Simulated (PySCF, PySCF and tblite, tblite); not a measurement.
# C4H10BO3−: a scan of pseudorotation

Aim: follow energy and NMR parameters of C4H10BO3− (`CO[B@@H-]1OC[C@@H](C)O1`) along pseudorotation.

Programs: PySCF 2.14.0 with density-fitted response routines of our own, and tblite 0.8.0. All values are computed, except where a source is named. Atoms count from 0 throughout.

## 1. The starting structure

18 atoms, charge -1, multiplicity 1; geometry from: force field or distance geometry start.

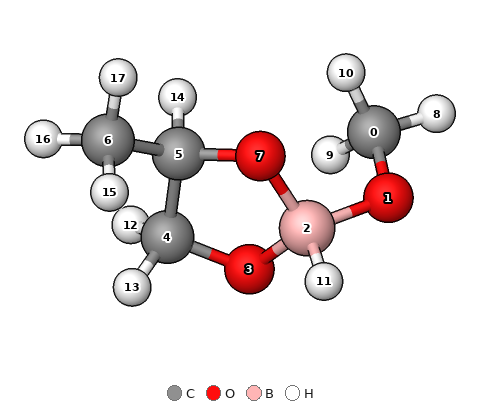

The starting geometry (carbon grey, oxygen red, boron pink, hydrogen white), atoms numbered.

## 2. GFN2-xTB relaxation, start minimum

Job settings and geometry (Å):

```
{"job": {"xc": "GFN2-xTB", "basis": "xTB", "kind": "relax"}, "charge": -1, "multiplicity": 1}
C      2.458000     0.323800     0.767400
O      2.349600    -0.887000     0.053500
B      0.994600    -1.089600    -0.496900
O      0.668100    -0.025900    -1.500200
C     -0.649400     0.318100    -1.197200
C     -0.921900    -0.069300     0.238300
C     -2.360100    -0.516100     0.455000
O     -0.030300    -1.096500     0.577500
H      3.499100     0.441500     1.123100
H      2.219600     1.200900     0.123200
H      1.794700     0.325200     1.668300
H      0.957000    -2.144700    -1.052200
H     -0.786500     1.415500    -1.333800
H     -1.321700    -0.213200    -1.912900
H     -0.713600     0.811500     0.904700
H     -2.586300    -1.419700    -0.139100
H     -3.060200     0.298600     0.179700
H     -2.519300    -0.772400     1.529900
```

On the command line:

```bash
> OMP_NUM_THREADS=1 python ens_run.py task.json out
```

One launch serves the whole session.

The log of the run:

```text
step      E/eV     max force
  0    -745.26649    1.339
  1    -745.37774    0.661
  2    -745.40927    0.558
  3    -745.42820    0.427
  4    -745.44286    0.320
  5    -745.45215    0.284
  6    -745.45702    0.256
  7    -745.46021    0.202
  8    -745.46304    0.118
  9    -745.46544    0.111
 10    -745.46696    0.087
 11    -745.46771    0.054
 12    -745.46818    0.049
 13    -745.46861    0.048
 14    -745.46905    0.061
 15    -745.46948    0.054
 16    -745.46997    0.063
 17    -745.47059    0.059
 18    -745.47131    0.056
 19    -745.47193    0.053
 20    -745.47230    0.043
 21    -745.47250    0.034
 22    -745.47265    0.030
 23    -745.47279    0.027
 24    -745.47288    0.019
 25    -745.47294    0.016
 26    -745.47298    0.015
 27    -745.47301    0.014
 28    -745.47305    0.015
 29    -745.47308    0.016
 30    -745.47311    0.014
 31    -745.47315    0.020
 32    -745.47320    0.023
 33    -745.47328    0.025
 34    -745.47337    0.031
 35    -745.47347    0.030
 36    -745.47358    0.025
 37    -745.47369    0.033
 38    -745.47380    0.031
 39    -745.47391    0.026
 40    -745.47401    0.021
 41    -745.47409    0.021
 42    -745.47416    0.027
 43    -745.47425    0.025
 44    -745.47434    0.024
 45    -745.47442    0.025
 46    -745.47450    0.019
 47    -745.47455    0.024
 48    -745.47460    0.018
 49    -745.47464    0.018
 50    -745.47468    0.018
 51    -745.47472    0.021
 52    -745.47477    0.022
 53    -745.47481    0.017
 54    -745.47485    0.016
 55    -745.47490    0.015
 56    -745.47495    0.022
 57    -745.47501    0.026
 58    -745.47508    0.035
 59    -745.47516    0.037
 60    -745.47527    0.030
 61    -745.47542    0.038
 62    -745.47557    0.032
 63    -745.47572    0.030
 64    -745.47583    0.023
 65    -745.47592    0.022
 66    -745.47598    0.019
 67    -745.47603    0.016
 68    -745.47607    0.015
 69    -745.47612    0.016
 70    -745.47615    0.014
 71    -745.47618    0.013
 72    -745.47621    0.014
 73    -745.47624    0.012
 74    -745.47627    0.014
 75    -745.47630    0.015
 76    -745.47633    0.012
 77    -745.47636    0.012
 78    -745.47638    0.013
 79    -745.47641    0.012
 80    -745.47642    0.009
 81    -745.47643    0.004
 82    -745.47643    0.004
 83    -745.47643    0.004
 84    -745.47644    0.005
 85    -745.47644    0.005
 86    -745.47644    0.005
 87    -745.47645    0.005
 88    -745.47645    0.006
 89    -745.47646    0.009
 90    -745.47647    0.011
 91    -745.47648    0.011
 92    -745.47649    0.009
 93    -745.47650    0.009
 94    -745.47652    0.010
 95    -745.47654    0.012
 96    -745.47655    0.007
 97    -745.47655    0.006
 98    -745.47656    0.005
 99    -745.47656    0.006
100    -745.47656    0.004
101    -745.47656    0.002
```

Hardware: 1 thread of Arm Neoverse V1, shared host.

Gain 0.210 eV; displacement 0.13 Å root mean square.

## 3. Relaxed scan, pseudorotation

Job settings and geometry (Å):

```
{"job": {"xc": "GFN2-xTB", "basis": "xTB", "coordinate": [["phase", [2, 3, 4, 5, 7], 1]], "kind": "drive"}, "charge": -1, "multiplicity": 1}
C      2.414511     0.371535     0.751375
O      2.342747    -0.853384     0.109885
B      1.045274    -1.197234    -0.513590
O      0.628014    -0.138919    -1.522066
C     -0.620562     0.335860    -1.191207
C     -0.916475    -0.126779     0.255231
C     -2.392657    -0.480787     0.469239
O     -0.100148    -1.218287     0.474353
H      3.458976     0.550510     1.046594
H      2.091009     1.196442     0.097654
H      1.790774     0.398591     1.661476
H      1.198898    -2.283144    -1.014718
H     -0.656038     1.437829    -1.280157
H     -1.391528    -0.079611    -1.876102
H     -0.660400     0.702444     0.955442
H     -2.667266    -1.300812    -0.190202
H     -3.022777     0.383160     0.256474
H     -2.551113    -0.796448     1.498660
```

The log of the run:

```text
point  coordinate     E/eV
  0   -162.000     -745.47605
  1   -144.000     -745.47456
  2   -126.000     -745.47461
  3   -108.000     -745.47455
  4    -90.000     -745.47425
  5    -72.000     -745.47595
  6    -54.000     -745.47814
  7    -36.000     -745.48097
  8    -18.000     -745.48486
  9     -0.000     -745.48331
 10     17.900     -745.47553
 11     35.900     -745.46538
 12     54.000     -745.45763
 13     72.000     -745.45198
 14     90.000     -745.45168
 15    108.000     -745.45223
 16    126.000     -745.45705
 17    144.000     -745.46312
 18    162.000     -745.47040
 19    180.000     -745.47471
```

Hardware: 1 thread of Arm Neoverse V1, shared host.

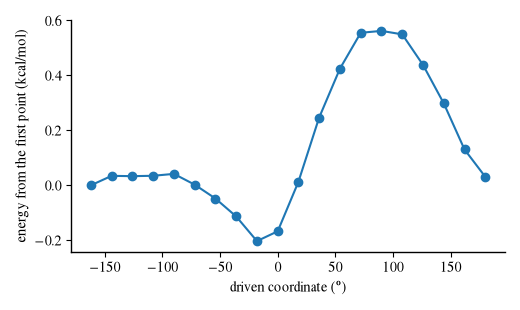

Energy along the scan.

## 4. Shieldings, coordinate held at 0: PBE0/pcSseg-1

Job settings and geometry (Å):

```
{"job": {"kind": "nmr", "xc": "PBE0", "basis": "pcSseg-1", "every": 2, "pop": false}, "charge": -1, "multiplicity": 1}
C      2.582370     0.365748     0.454600
O      2.272010    -0.930487     0.076973
B      0.859085    -1.190243    -0.269843
O      0.360500    -0.326037    -1.413652
C     -0.578621     0.560111    -0.934757
C     -1.066118     0.002455     0.424354
C     -2.392123    -0.764095     0.262378
O     -0.055035    -0.816241     0.881590
H      3.626630     0.388635     0.799170
H      2.481018     1.075277    -0.384037
H      1.936534     0.718737     1.273285
H      0.799944    -2.360694    -0.561247
H     -0.143273     1.572497    -0.788656
H     -1.411216     0.657903    -1.654987
H     -1.230859     0.827096     1.149708
H     -2.257178    -1.537097    -0.489553
H     -3.193171    -0.088889    -0.041362
H     -2.658180    -1.236623     1.206256
```

The log of the run:

```text
coarse grid: 14888 points
cycle   1  E = -408.2692336277  dE =  1.011e+00  |g| = 1.078e+00  |ddm| = 3.567e+00
cycle   2  E = -407.9293089024  dE =  3.399e-01  |g| = 1.727e+00  |ddm| = 3.911e+00
cycle   3  E = -408.5034396735  dE = -5.741e-01  |g| = 1.153e-01  |ddm| = 2.817e+00
cycle   4  E = -408.5054062706  dE = -1.967e-03  |g| = 6.564e-02  |ddm| = 1.281e-01
cycle   5  E = -408.5064136497  dE = -1.007e-03  |g| = 1.250e-02  |ddm| = 6.247e-02
cycle   6  E = -408.5064363580  dE = -2.271e-05  |g| = 5.576e-03  |ddm| = 1.344e-02
cycle   7  E = -408.5064416919  dE = -5.334e-06  |g| = 6.909e-04  |ddm| = 5.018e-03
final grid: 143384 points
cycle   8  E = -408.5833686012  dE = -5.131e-05  |g| = 1.445e-02  |ddm| = 2.970e-02
cycle   9  E = -408.5833298850  dE =  3.872e-05  |g| = 2.064e-02  |ddm| = 2.277e-02
cycle  10  E = -408.5834064531  dE = -7.657e-05  |g| = 1.303e-03  |ddm| = 1.508e-02
cycle  11  E = -408.5834068422  dE = -3.891e-07  |g| = 1.984e-04  |ddm| = 1.864e-03
cycle  12  E = -408.5834068504  dE = -8.204e-09  |g| = 7.238e-05  |ddm| = 2.518e-04
cycle  13  E = -408.5834068514  dE = -9.829e-10  |g| = 2.741e-05  |ddm| = 8.051e-05
converged SCF energy = -408.5834068514

GIAO shielding tensors (ppm)
atom      isotropic    diamagn.    paramagn.     s11        s22        s33       span
  0 C      136.318     243.917    -107.599    111.491    115.732    181.732     70.241
  1 O      292.560     394.437    -101.877    233.796    308.421    335.462    101.665
  2 B       94.807     187.069     -92.262     81.937    100.884    101.599     19.662
  3 O      287.573     398.820    -111.247    240.584    254.812    367.322    126.738
  4 C      109.763     245.196    -135.433     85.510     99.571    144.208     58.698
  5 C      109.870     242.004    -132.134     82.462     96.924    150.223     67.762
  6 C      158.856     249.304     -90.447    133.051    159.040    184.477     51.426
  7 O      258.256     399.061    -140.805    223.151    250.572    301.046     77.896
  8 H       28.665      28.490       0.175     24.120     26.717     35.159     11.039
  9 H       28.212      30.637      -2.425     23.957     26.624     34.056     10.099
 10 H       27.976      31.224      -3.247     23.648     27.388     32.893      9.244
 11 H       28.452      31.318      -2.866     25.289     27.648     32.420      7.130
 12 H       27.451      31.929      -4.478     23.327     26.223     32.802      9.475
 13 H       28.153      31.248      -3.095     24.711     26.811     32.937      8.227
 14 H       27.564      31.787      -4.223     23.355     27.322     32.015      8.661
 15 H       30.485      30.963      -0.477     26.688     30.236     34.532      7.845
 16 H       31.600      30.587       1.014     27.671     29.283     37.847     10.176
 17 H       30.871      30.148       0.723     27.111     29.083     36.420      9.310
```

Wall time 31 s (1 thread of Arm Neoverse V1, shared host); peak memory 0.88 GiB.

In short: HOMO -1.87 eV, LUMO 5.25 eV.

The fields below are evaluated on a grid from the run's orbitals.

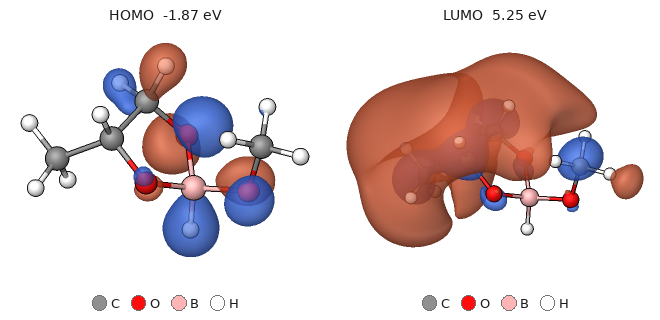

Frontier orbitals at PBE0/pcSseg-1; each surface holds 70 % of the orbital's density, blue and red mark the sign.

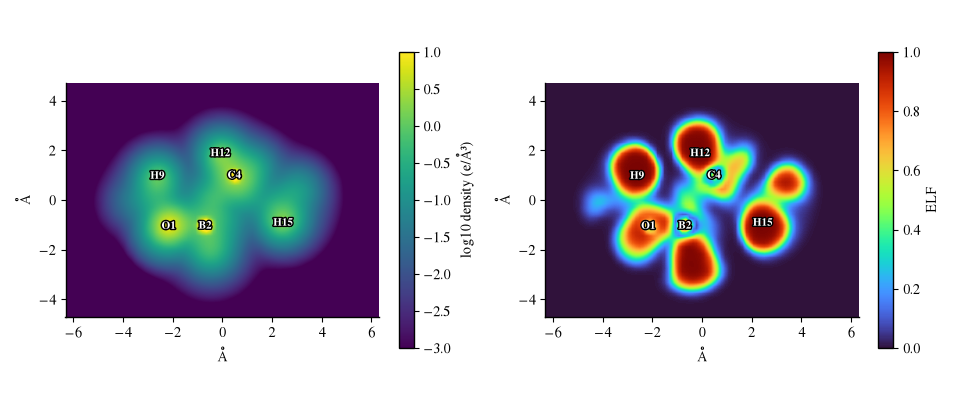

Density (left) and ELF (right) in a plane through or near 6 of the atoms.

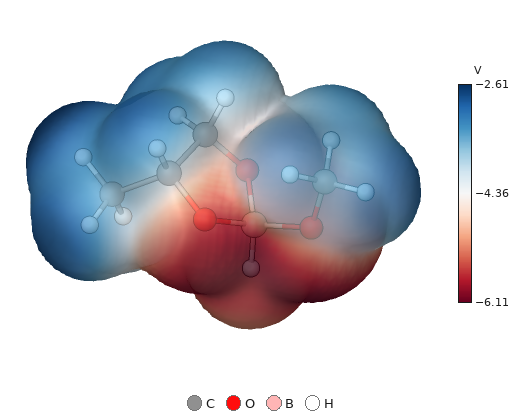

Electrostatic potential on the surface of density 0.002 e/bohr³; red is low, blue high. It runs from -6.11 V near O1 to -2.61 V near H16.

## 5. Shieldings, coordinate held at 72: PBE0/pcSseg-1

Job settings and geometry (Å):

```
{"job": {"kind": "nmr", "xc": "PBE0", "basis": "pcSseg-1", "every": 2, "pop": false}, "charge": -1, "multiplicity": 1}
C      2.708997     0.278754     0.539125
O      2.290942    -0.963469     0.083290
B      0.881471    -1.060899    -0.308276
O      0.507527    -0.022426    -1.352629
C     -0.688780     0.563134    -1.013333
C     -1.098261     0.032940     0.389744
C     -2.407164    -0.776015     0.316490
O     -0.048562    -0.733144     0.844784
H      3.769838     0.204970     0.817118
H      2.600942     1.052341    -0.236700
H      2.135581     0.604493     1.420390
H      0.720071    -2.194002    -0.718377
H     -0.584598     1.667009    -0.996033
H     -1.472994     0.319151    -1.758862
H     -1.262781     0.882284     1.086930
H     -2.266107    -1.608679    -0.367591
H     -3.228730    -0.149732    -0.033407
H     -2.649806    -1.171741     1.301278
```

The log of the run:

```text
coarse grid: 14888 points
cycle   1  E = -408.2688671358  dE =  1.012e+00  |g| = 1.078e+00  |ddm| = 3.561e+00
cycle   2  E = -407.9304698153  dE =  3.384e-01  |g| = 1.727e+00  |ddm| = 3.929e+00
cycle   3  E = -408.5027671925  dE = -5.723e-01  |g| = 1.199e-01  |ddm| = 2.823e+00
cycle   4  E = -408.5049034213  dE = -2.136e-03  |g| = 6.849e-02  |ddm| = 1.373e-01
cycle   5  E = -408.5059658112  dE = -1.062e-03  |g| = 1.421e-02  |ddm| = 6.480e-02
cycle   6  E = -408.5059939150  dE = -2.810e-05  |g| = 6.019e-03  |ddm| = 1.433e-02
cycle   7  E = -408.5060003384  dE = -6.423e-06  |g| = 6.260e-04  |ddm| = 5.535e-03
final grid: 143384 points
cycle   8  E = -408.5825074975  dE = -4.932e-05  |g| = 1.407e-02  |ddm| = 2.963e-02
cycle   9  E = -408.5824706711  dE =  3.683e-05  |g| = 2.008e-02  |ddm| = 2.237e-02
cycle  10  E = -408.5825439239  dE = -7.325e-05  |g| = 1.345e-03  |ddm| = 1.488e-02
cycle  11  E = -408.5825443307  dE = -4.068e-07  |g| = 2.018e-04  |ddm| = 1.905e-03
cycle  12  E = -408.5825443389  dE = -8.212e-09  |g| = 7.680e-05  |ddm| = 2.523e-04
cycle  13  E = -408.5825443399  dE = -1.057e-09  |g| = 3.001e-05  |ddm| = 8.325e-05
cycle  14  E = -408.5825443401  dE = -1.498e-10  |g| = 7.795e-06  |ddm| = 3.053e-05
converged SCF energy = -408.5825443401

GIAO shielding tensors (ppm)
atom      isotropic    diamagn.    paramagn.     s11        s22        s33       span
  0 C      137.519     243.478    -105.959    114.883    115.478    182.196     67.312
  1 O      303.095     394.055     -90.960    248.869    320.916    339.500     90.631
  2 B       95.007     187.087     -92.079     80.303    100.870    103.850     23.547
  3 O      282.963     399.630    -116.667    227.170    241.509    380.210    153.040
  4 C      109.418     244.257    -134.840     80.363    100.132    147.758     67.395
  5 C      111.537     241.904    -130.367     83.369     98.075    153.167     69.798
  6 C      157.815     249.335     -91.521    136.603    154.399    182.442     45.840
  7 O      255.696     399.888    -144.192    222.574    241.760    302.755     80.181
  8 H       28.777      28.359       0.418     24.397     26.782     35.150     10.753
  9 H       28.006      30.528      -2.522     23.411     26.905     33.703     10.293
 10 H       28.048      30.968      -2.920     23.429     27.203     33.512     10.084
 11 H       28.396      31.431      -3.036     25.213     27.760     32.214      7.000
 12 H       27.366      31.187      -3.821     23.307     26.360     32.431      9.124
 13 H       28.151      30.944      -2.793     24.054     27.302     33.097      9.042
 14 H       27.507      31.782      -4.275     23.430     26.652     32.438      9.009
 15 H       30.739      31.122      -0.383     27.127     30.260     34.830      7.703
 16 H       31.609      30.540       1.069     27.884     29.356     37.588      9.703
 17 H       30.713      30.147       0.566     26.990     28.743     36.406      9.416
```

Run time: 26 s. Hardware: 1 thread of Arm Neoverse V1, shared host; peak memory 0.86 GiB.

In short: HOMO -1.81 eV, LUMO 5.25 eV.

## 6. Shieldings, coordinate held at 144: PBE0/pcSseg-1

Job settings and geometry (Å):

```
{"job": {"kind": "nmr", "xc": "PBE0", "basis": "pcSseg-1", "every": 2, "pop": false}, "charge": -1, "multiplicity": 1}
C      2.608750     0.293465     0.666742
O      2.353321    -0.904204     0.014542
B      0.984133    -1.069554    -0.491787
O      0.591775     0.082642    -1.397958
C     -0.703782     0.437355    -1.110264
C     -1.007082    -0.056787     0.327069
C     -2.430980    -0.618380     0.449449
O     -0.051362    -1.005625     0.621224
H      3.659059     0.294412     0.990885
H      2.440537     1.157746     0.005993
H      1.967984     0.420551     1.553663
H      0.953056    -2.141275    -1.056873
H     -0.832075     1.530832    -1.200367
H     -1.413753    -0.043980    -1.818168
H     -0.920039     0.802082     1.033769
H     -2.536091    -1.476092    -0.210676
H     -3.160533     0.143661     0.173900
H     -2.618284    -0.941145     1.471866
```

The log of the run:

```text
coarse grid: 14888 points
cycle   1  E = -408.2712515771  dE =  1.016e+00  |g| = 1.077e+00  |ddm| = 3.566e+00
cycle   2  E = -407.9208825063  dE =  3.504e-01  |g| = 1.741e+00  |ddm| = 4.003e+00
cycle   3  E = -408.5046745844  dE = -5.838e-01  |g| = 1.275e-01  |ddm| = 2.910e+00
cycle   4  E = -408.5070814635  dE = -2.407e-03  |g| = 7.365e-02  |ddm| = 1.489e-01
cycle   5  E = -408.5082504737  dE = -1.169e-03  |g| = 1.679e-02  |ddm| = 6.956e-02
cycle   6  E = -408.5082906857  dE = -4.021e-05  |g| = 6.330e-03  |ddm| = 1.678e-02
cycle   7  E = -408.5082981477  dE = -7.462e-06  |g| = 6.273e-04  |ddm| = 6.009e-03
final grid: 143384 points
cycle   8  E = -408.5840081233  dE = -5.217e-05  |g| = 1.408e-02  |ddm| = 3.195e-02
cycle   9  E = -408.5839713768  dE =  3.675e-05  |g| = 2.008e-02  |ddm| = 2.216e-02
cycle  10  E = -408.5840443524  dE = -7.298e-05  |g| = 1.376e-03  |ddm| = 1.509e-02
cycle  11  E = -408.5840447772  dE = -4.248e-07  |g| = 2.028e-04  |ddm| = 1.949e-03
cycle  12  E = -408.5840447854  dE = -8.206e-09  |g| = 8.026e-05  |ddm| = 2.420e-04
cycle  13  E = -408.5840447866  dE = -1.180e-09  |g| = 2.886e-05  |ddm| = 8.239e-05
cycle  14  E = -408.5840447868  dE = -1.351e-10  |g| = 8.008e-06  |ddm| = 2.866e-05
converged SCF energy = -408.5840447868

GIAO shielding tensors (ppm)
atom      isotropic    diamagn.    paramagn.     s11        s22        s33       span
  0 C      137.156     243.981    -106.826    114.157    115.529    181.781     67.624
  1 O      299.839     394.054     -94.216    244.209    318.044    337.264     93.055
  2 B       94.584     186.818     -92.234     81.172     99.995    102.585     21.414
  3 O      276.236     399.227    -122.991    228.916    232.911    366.882    137.966
  4 C      107.634     244.713    -137.079     72.651    100.419    149.833     77.181
  5 C      111.427     243.066    -131.639     86.302     97.481    150.499     64.197
  6 C      159.409     248.785     -89.376    144.235    149.687    184.304     40.069
  7 O      251.600     399.894    -148.294    220.335    245.945    288.520     68.186
  8 H       28.749      28.518       0.231     24.332     26.804     35.111     10.779
  9 H       27.923      30.814      -2.891     23.405     26.978     33.387      9.982
 10 H       28.104      31.191      -3.087     23.611     27.198     33.503      9.892
 11 H       28.446      31.194      -2.748     25.459     27.446     32.433      6.975
 12 H       27.543      31.139      -3.596     23.924     27.015     31.690      7.766
 13 H       28.258      31.069      -2.810     23.303     27.896     33.575     10.271
 14 H       27.493      32.366      -4.873     23.392     26.463     32.624      9.231
 15 H       31.158      30.904       0.254     27.979     29.937     35.557      7.578
 16 H       31.452      30.327       1.125     27.634     29.280     37.442      9.809
 17 H       30.497      30.060       0.437     26.804     28.394     36.293      9.489
```

Run time: 26 s. Hardware: 1 thread of Arm Neoverse V1, shared host; peak memory 0.86 GiB.

In short: HOMO -1.87 eV, LUMO 5.25 eV.

## 7. Shieldings, coordinate held at 216: PBE0/pcSseg-1

Job settings and geometry (Å):

```
{"job": {"kind": "nmr", "xc": "PBE0", "basis": "pcSseg-1", "every": 2, "pop": false}, "charge": -1, "multiplicity": 1}
C      2.367733     0.397145     0.724144
O      2.333559    -0.834578     0.095326
B      1.042449    -1.237721    -0.513921
O      0.589451    -0.245067    -1.568430
C     -0.588331     0.347655    -1.173342
C     -0.896800    -0.140439     0.265458
C     -2.378463    -0.482983     0.462614
O     -0.096827    -1.245522     0.474987
H      3.405570     0.607704     1.021879
H      2.025238     1.209882     0.063910
H      1.740457     0.416257     1.631980
H      1.227989    -2.334514    -0.973156
H     -0.510614     1.452214    -1.210262
H     -1.413994     0.052354    -1.855427
H     -0.640759     0.673627     0.982468
H     -2.655310    -1.287673    -0.214159
H     -2.998846     0.390875     0.261951
H     -2.547307    -0.816700     1.484855
```

The log of the run:

```text
coarse grid: 14888 points
cycle   1  E = -408.2690523838  dE =  1.017e+00  |g| = 1.079e+00  |ddm| = 3.570e+00
cycle   2  E = -407.9125228598  dE =  3.565e-01  |g| = 1.748e+00  |ddm| = 4.010e+00
cycle   3  E = -408.5033937144  dE = -5.909e-01  |g| = 1.249e-01  |ddm| = 2.926e+00
cycle   4  E = -408.5057265303  dE = -2.333e-03  |g| = 7.199e-02  |ddm| = 1.457e-01
cycle   5  E = -408.5068773325  dE = -1.151e-03  |g| = 1.530e-02  |ddm| = 6.805e-02
cycle   6  E = -408.5069099421  dE = -3.261e-05  |g| = 6.342e-03  |ddm| = 1.564e-02
cycle   7  E = -408.5069172374  dE = -7.295e-06  |g| = 6.651e-04  |ddm| = 5.932e-03
final grid: 143384 points
cycle   8  E = -408.5830286472  dE = -5.373e-05  |g| = 1.374e-02  |ddm| = 3.265e-02
cycle   9  E = -408.5829954394  dE =  3.321e-05  |g| = 1.934e-02  |ddm| = 2.129e-02
cycle  10  E = -408.5830633957  dE = -6.796e-05  |g| = 1.391e-03  |ddm| = 1.420e-02
cycle  11  E = -408.5830638355  dE = -4.397e-07  |g| = 2.018e-04  |ddm| = 2.005e-03
cycle  12  E = -408.5830638435  dE = -8.062e-09  |g| = 7.736e-05  |ddm| = 2.376e-04
cycle  13  E = -408.5830638447  dE = -1.135e-09  |g| = 2.691e-05  |ddm| = 7.950e-05
cycle  14  E = -408.5830638448  dE = -1.201e-10  |g| = 8.276e-06  |ddm| = 2.752e-05
converged SCF energy = -408.5830638448

GIAO shielding tensors (ppm)
atom      isotropic    diamagn.    paramagn.     s11        s22        s33       span
  0 C      135.164     244.548    -109.384    109.663    114.856    180.972     71.309
  1 O      287.231     394.361    -107.131    228.264    301.319    332.109    103.845
  2 B       94.460     186.840     -92.380     82.140    100.377    100.862     18.723
  3 O      279.872     398.093    -118.222    206.909    261.116    371.591    164.682
  4 C      106.035     245.039    -139.004     74.245     96.065    147.795     73.550
  5 C      111.082     244.433    -133.352     84.634     96.945    151.666     67.032
  6 C      159.504     248.336     -88.832    143.361    150.472    184.678     41.317
  7 O      244.497     398.485    -153.988    215.433    238.156    279.902     64.468
  8 H       28.538      28.690      -0.152     23.898     26.659     35.056     11.158
  9 H       28.137      31.356      -3.219     24.296     27.103     33.012      8.716
 10 H       28.078      31.339      -3.261     23.838     26.877     33.520      9.683
 11 H       28.568      30.861      -2.294     25.722     27.290     32.690      6.968
 12 H       27.444      31.444      -4.000     24.085     26.807     31.440      7.355
 13 H       28.222      31.083      -2.861     23.323     27.465     33.877     10.553
 14 H       27.395      33.115      -5.720     23.420     26.991     31.775      8.356
 15 H       31.195      30.751       0.444     28.104     29.683     35.799      7.695
 16 H       31.330      30.475       0.855     27.491     29.164     37.336      9.845
 17 H       30.439      30.129       0.310     26.589     28.437     36.291      9.701
```

It took 26 s on 1 thread of Arm Neoverse V1, shared host; peak memory 0.86 GiB.

This run: HOMO -1.85 eV, LUMO 5.21 eV.

(Continued in part 2 of 4.)
